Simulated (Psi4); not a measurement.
Run report: BHO2, excited-state calculation

System: BHO2, SMILES O=BO.
Method: TDDFT (B3LYP)/def2-TZVP, RKS (Psi4 1.11).

The geometry comes from this level: PBE0-D4/def2-TZVP.

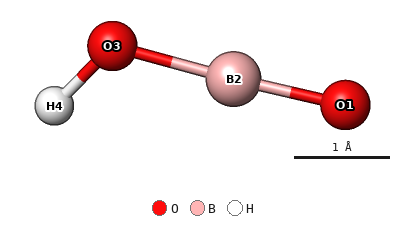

Fig. 1: The input geometry (ball-and-stick view, seen at a tilt; atoms are numbered from 1 in the order of the input).

The input (calc.inp):
```python
memory 1.6 GB

molecule m {
  0 1
  O     -2.93871310     0.98927163     0.80974764
  B     -0.80105490     0.24944385     0.46978591
  O      1.54333933    -0.57069729     0.20522426
  H      2.19642867    -0.66801819    -1.48475782
  units au
  symmetry c1
}

set {
  basis def2-TZVP
  puream true
  scf_type pk
  dft_radial_points 99
  dft_spherical_points 590
  save_jk true
}

from psi4.driver.procrouting.response.scf_response import tdscf_excitations
energy_value, wavefunction = energy("b3lyp", return_wfn=True)
states = tdscf_excitations(wavefunction, states=3, tda=False)
```

Launched with:
```bash
psi4 -i calc.inp -o calc.out -n 1
```

The program's output:
```
Psi4 1.11 release

   => Loading Basis Set <=

    Name: DEF2-TZVP
    Role: ORBITAL
    Keyword: BASIS

         ---------------------------------------------------------
                                   SCF
                              RKS Reference
                        1 Threads,   1525 MiB Core
         ---------------------------------------------------------

  ==> Geometry <==

    Molecular point group: c1
    Full point group: C1

    Geometry (in Bohr), charge = 0, multiplicity = 1:

       Center              X                  Y                   Z               Mass
    ------------   -----------------  -----------------  -----------------  -----------------
         O           -2.281446004865     0.790029988118     0.357318535882    15.994914619570
         B           -0.143787804865     0.050202208118     0.017356805882    11.009305360000
         O            2.200606425135    -0.769938931882    -0.247204844118    15.994914619570
         H            2.853695765135    -0.867259831882    -1.937186924118     1.007825032230

  Running in c1 symmetry.

  Rotational constants: A =     25.46246  B =      0.31057  C =      0.30682 [cm^-1]
  Rotational constants: A = 763345.42150  B =   9310.56245  C =   9198.36948 [MHz]
  Nuclear repulsion =   54.005576512366055

  Charge       = 0
  Multiplicity = 1
  Electrons    = 22
  Nalpha       = 11
  Nbeta        = 11

  ==> Algorithm <==

  SCF Algorithm Type is PK.
  DIIS enabled.
  MOM disabled.
  Fractional occupation disabled.
  Guess Type is SAD.
  Energy threshold   = 1.00e-06
  Density threshold  = 1.00e-06
  Integral threshold = 1.00e-12

  ==> Primary Basis <==

  Basis Set: DEF2-TZVP
    Blend: DEF2-TZVP
    Number of shells: 37
    Number of basis functions: 99
    Number of Cartesian functions: 114
    Spherical Harmonics?: true
    Max angular momentum: 3

  ==> DFT Potential <==

   => LibXC <=

    Version 7.1.2

   => Composite Functional: B3LYP <=

    B3LYP Hyb-GGA Exchange-Correlation Functional

    Deriv               =              1
    GGA                 =           TRUE
    Meta                =          FALSE

    Exchange Hybrid     =           TRUE
    MP2 Hybrid          =          FALSE

   => Exchange Functionals <=

    0.0800   Slater exchange
    0.7200         Becke 88

   => Exact (HF) Exchange <=

    0.2000               HF

   => Correlation Functionals <=

    0.1900   Vosko, Wilk & Nusair (VWN5_RPA)
    0.8100   Lee, Yang & Parr

   => LibXC Density Thresholds  <==

    XC_HYB_GGA_XC_B3LYP:  1.00E-15

   => Molecular Quadrature <=

    Radial Scheme          =       TREUTLER
    Pruning Scheme         =           NONE
    Nuclear Scheme         =       TREUTLER

    Blocking Scheme        =         OCTREE
    BS radius alpha        =              1
    Pruning alpha          =              1
    Radial Points          =             99
    Spherical Points       =            590
    Total Points           =         226587
    Total Blocks           =           1685
    Max Points             =            256
    Max Functions          =             98
    Weights Tolerance      =       1.00E-15

  ==> Integral Setup <==

  Using in-core PK algorithm.
   Calculation information:
      Number of atoms:                   4
      Number of AO shells:              37
      Number of primitives:             66
      Number of atomic orbitals:       114
      Number of basis functions:        99

      Integral cutoff                 1.00e-12
      Number of threads:                 1

  Performing in-core PK
  Using 24507450 doubles for integral storage.
  We computed 231646 shell quartets total.
  Whereas there are 247456 unique shell quartets.

  ==> DiskJK: Disk-Based J/K Matrices <==

    J tasked:                  Yes
    K tasked:                  Yes
    wK tasked:                  No
    Memory [MiB]:              732
    Schwarz Cutoff:          1E-12

  Cached 50.0% of DFT collocation blocks in 0.266 [GiB].

  Minimum eigenvalue in the overlap matrix is 1.4330420661E-04.
  Reciprocal condition number of the overlap matrix is 2.4500504375E-05.
    Using symmetric orthogonalization.

  ==> Pre-Iterations <==

  SCF Guess: Superposition of Atomic Densities via on-the-fly atomic UHF (no occupation information).

   -------------------------
    Irrep   Nso     Nmo
   -------------------------
     A         99      99
   -------------------------
    Total      99      99
   -------------------------

  ==> Iterations <==

                        Total Energy        Delta E     RMS |[F,P]|

   @RKS iter SAD:  -175.34080276548292   -1.75341e+02   0.00000e+00
   @RKS iter   1:  -175.72216947801556   -3.81367e-01   1.01297e-02 DIIS/ADIIS
   @RKS iter   2:  -174.77050375465822    9.51666e-01   1.79580e-02 DIIS/ADIIS
   @RKS iter   3:  -176.02257994184811   -1.25208e+00   3.42967e-03 DIIS/ADIIS
   @RKS iter   4:  -176.06151485300506   -3.89349e-02   1.39383e-03 DIIS/ADIIS
   @RKS iter   5:  -176.06738714589716   -5.87229e-03   2.37495e-04 DIIS/ADIIS
   @RKS iter   6:  -176.06760816274320   -2.21017e-04   5.48145e-05 DIIS
   @RKS iter   7:  -176.06762032431629   -1.21616e-05   5.42510e-06 DIIS
   @RKS iter   8:  -176.06762042263915   -9.83229e-08   9.60804e-07 DIIS
  Energy and wave function converged.

  ==> Post-Iterations <==

   Electrons on quadrature grid:
      Ntotal   =   22.0000000411 ; deviation = 4.106e-08

    Orbital Energies [Eh]
    ---------------------

    Doubly Occupied:

       1A    -19.206219     2A    -19.114170     3A     -6.808035
       4A     -1.095879     5A     -0.979112     6A     -0.627974
       7A     -0.468203     8A     -0.437740     9A     -0.412896
      10A     -0.346050    11A     -0.335183

    Virtual:

      12A     -0.032383    13A      0.037913    14A      0.054718
      15A      0.058489    16A      0.124090    17A      0.144157
      18A      0.168040    19A      0.220651    20A      0.327708
      21A      0.366128    22A      0.380947    23A      0.407810
      24A      0.428507    25A      0.439484    26A      0.529910
      27A      0.574020    28A      0.595162    29A      0.637612
      30A      0.694652    31A      0.714479    32A      0.722882
      33A      0.790445    34A      0.855530    35A      0.857211
      36A      0.926873    37A      1.045024    38A      1.171033
      39A      1.336944    40A      1.407758    41A      1.486205
      42A      1.537494    43A      1.582506    44A      1.630843
      45A      1.662594    46A      1.683155    47A      1.706721
      48A      1.730555    49A      1.799130    50A      1.808601
      51A      1.897290    52A      1.986858    53A      2.016536
      54A      2.061631    55A      2.143136    56A      2.255837
      57A      2.297651    58A      2.393577    59A      2.409078
      60A      2.495721    61A      2.510668    62A      2.527404
      63A      2.762457    64A      2.888448    65A      2.963008
      66A      3.049170    67A      3.076401    68A      3.195716
      69A      3.198479    70A      3.716866    71A      4.065541
      72A      4.294947    73A      5.099832    74A      5.140936
      75A      5.170306    76A      5.175072    77A      5.307954
      78A      5.437138    79A      5.535964    80A      5.569333
      81A      5.665370    82A      5.695133    83A      5.847525
      84A      5.854438    85A      6.180487    86A      6.309918
      87A      6.383160    88A      6.428995    89A      6.477290
      90A      6.564496    91A      6.594251    92A      6.756455
      93A      6.843960    94A      6.924524    95A      7.077891
      96A      7.212722    97A     16.666951    98A     43.528399
      99A     43.686492

    Final Occupation by Irrep:
              A
    DOCC [    11 ]
    NA   [    11 ]
    NB   [    11 ]

  @RKS Final Energy:  -176.06762042263915

   => Energetics <=

    Nuclear Repulsion Energy =             54.0055765123660549
    One-Electron Energy =                -347.8851140422118533
    Two-Electron Energy =                 135.3424088948576696
    DFT Exchange-Correlation Energy =     -17.5304917876510586
    Empirical Dispersion Energy =           0.0000000000000000
    VV10 Nonlocal Energy =                  0.0000000000000000
    Total Energy =                       -176.0676204226391519

Computation Completed

Properties will be evaluated at   0.000000,   0.000000,   0.000000 [a0]

Properties computed using the SCF density matrix

 Multipole Moments:

 ------------------------------------------------------------------------------------
     Multipole            Electronic (a.u.)      Nuclear  (a.u.)        Total (a.u.)
 ------------------------------------------------------------------------------------

 L = 1.  Multiply by 2.5417464519 to convert [e a0] to [Debye]
 Dipole X            :         -0.2545615            1.4880401            1.2334786
 Dipole Y            :          0.0777626           -0.4555203           -0.3777577
 Dipole Z            :          0.1677316           -0.9694934           -0.8017618
 Magnitude           :                                                    1.5188786

 ------------------------------------------------------------------------------------

	total time  =         10 seconds =       0.17 minutes

******************************************************************************************
**********                               WARNING                                **********
**********       The names of excited state variables changed between 1.5       **********
**********     and 1.6. For a quick solution, remove the symmetry specifier     **********
**********   from the variable name. For full details, see 'Notes on Psivars'   **********
**********                        in the documentation.                         **********
******************************************************************************************

         ---------------------------------------------------------
                         TDSCF excitation energies
         ---------------------------------------------------------

  ==> Options <==

     Residual threshold  : 1.0000e-04
     Initial guess       : denominators
     Reference           : RHF
     Solver type         : RPA (Hamiltonian)

  ==> Requested Excitations <==

      3 singlet states with A symmetry

  ==> Seeking the lowest 3 singlet states with A symmetry

                        Generalized Hamiltonian Solver

  ==> Options <==

    Max number of iterations        = 60
    Eigenvector tolerance           = 1.0000e-04
    Max number of expansion vectors = 600

  => Iterations <=
                              Max[D[value]]     Max[|R|]   # vectors
  HamiltonianSolver iter   1:   3.10638e-01  9.82361e-02     12
  HamiltonianSolver iter   2:   2.77223e-03  4.14216e-02     18
  HamiltonianSolver iter   3:   1.86147e-04  1.59003e-02     24
  HamiltonianSolver iter   4:   2.03712e-05  4.39387e-03     30
  HamiltonianSolver iter   5:   1.34615e-06  1.40410e-03     36
  HamiltonianSolver iter   6:   1.62900e-07  3.65049e-04     42
  HamiltonianSolver iter   7:   1.12192e-08  9.55179e-05     48      Converged

******************************************************************************************
**********                               WARNING                                **********
**********  Length-gauge rotatory strengths are **NOT** gauge-origin invariant  **********
******************************************************************************************

                                    Excitation Energy         Total Energy        Oscillator Strength             Rotatory Strength
     #   Sym: GS->ES (Trans)        au              eV              au          au (length)    au (velocity)    au (length)    au (velocity)
    ---- -------------------- --------------- --------------- --------------- --------------- --------------- --------------- ---------------
     1        A->A (1 A)       0.25884         7.04350        -175.80878       0.0072          0.0048          0.0000          0.0000
     2        A->A (1 A)       0.27181         7.39629        -175.79581       0.0171          0.0158         -0.0000         -0.0000
     3        A->A (1 A)       0.30778         8.37525        -175.75984       0.0011          0.0014         -0.0000         -0.0000

Contributing excitations and de-excitations
Only contributions with abs(coeff) > 1.00e-01 will be printed:

Excited State    1 (1 A):   0.25884 au   176.03 nm f = 0.0072
  Sums of squares: Xssq =  1.000313e+00; Yssq =  3.127834e-04; Xssq - Yssq =  1.000000e+00
     11a  ->  12a     0.995132 (99.029%)

Excited State    2 (1 A):   0.27181 au   167.63 nm f = 0.0171
  Sums of squares: Xssq =  1.000360e+00; Yssq =  3.596547e-04; Xssq - Yssq =  1.000000e+00
     10a  ->  12a     0.995546 (99.111%)

Excited State    3 (1 A):   0.30778 au   148.04 nm f = 0.0011
  Sums of squares: Xssq =  1.000401e+00; Yssq =  4.012687e-04; Xssq - Yssq =  1.000000e+00
     11a  ->  13a     0.965804 (93.278%)
     11a  ->  14a    -0.207720 ( 4.315%)

******************************************************************************************
**********                               WARNING                                **********
**********       The names of excited state variables changed between 1.5       **********
**********     and 1.6. For a quick solution, remove the symmetry specifier     **********
**********   from the variable name. For full details, see 'Notes on Psivars'   **********
**********                        in the documentation.                         **********
******************************************************************************************

    Psi4 run time: 0:00:42.02
```

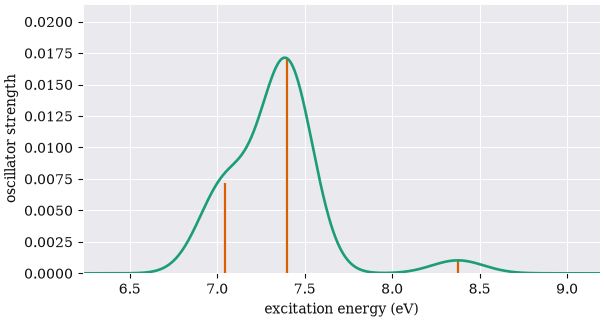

Fig. 2: Computed excitations as sticks (degenerate states added up, dark ones marked on the axis), with a Gaussian envelope of 0.35 eV full width at half maximum, scaled to the tallest. Of the 3 states the lowest lies at 7.04 eV (f = 0.007); the strongest line is at 7.40 eV, or 168 nm (f = 0.017).

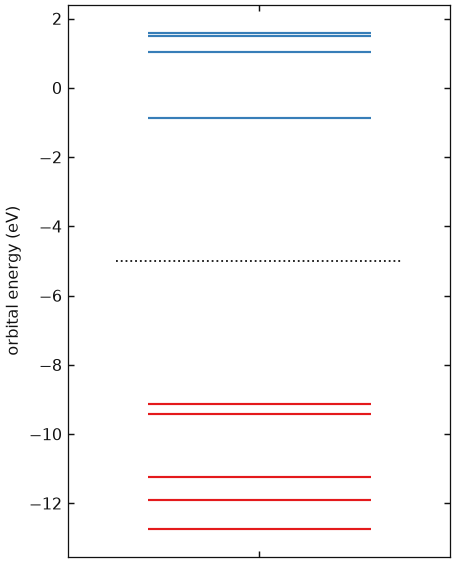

Fig. 3: Orbital energies near the frontier; the dotted line parts filled from empty levels, and levels within 0.02 eV of each other stand side by side. Highest filled −9.12 eV, lowest empty −0.88 eV, 8.24 eV apart.

Results in brief:

```json
{"quantity": "outcome", "value": "converged"}
{"quantity": "total energy", "value": "−176.067620 hartree"}
{"quantity": "basis functions", "value": "99"}
{"quantity": "HOMO", "value": "−9.12 eV"}
{"quantity": "LUMO", "value": "−0.88 eV"}
{"quantity": "dipole moment", "value": "3.86 D"}
{"quantity": "lowest excitation", "value": "7.04 eV"}
{"quantity": "hardware", "value": "1 thread of Intel Xeon @ 2.50GHz (Skylake/Cascade Lake), 16 GiB of memory available, shared host"}
{"quantity": "wall time", "value": "44 s"}
{"quantity": "peak memory", "value": "0.68 GiB"}
```
